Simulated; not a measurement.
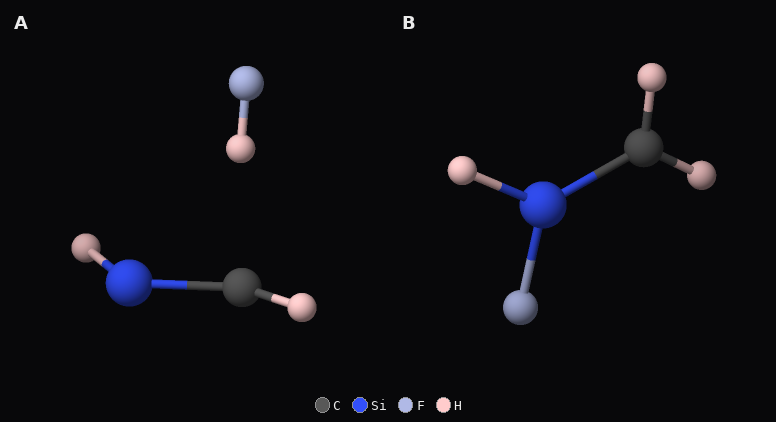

2 stationary structures of one formula. Geometries: PBE0-D4/def2-TZVP. Electronic energies: RHF-CCSD(T) (frozen core)/def2-TZVPP, without zero-point energy. No frequency run is at hand to confirm each as a minimum.

Question: Which is lowest in energy, and by how much?

Answer: B is lowest (Cs); A lies 3.798 eV above it (C1).

Of two timed runs behind this (CCSD(T)/def2-TZVPP; inputs of 6 atoms), the shorter took 11 s of wall time and the longer 14 s, on 2 threads of Arm Neoverse V2. The hosts were shared, so the times are rough. The program was a development build.
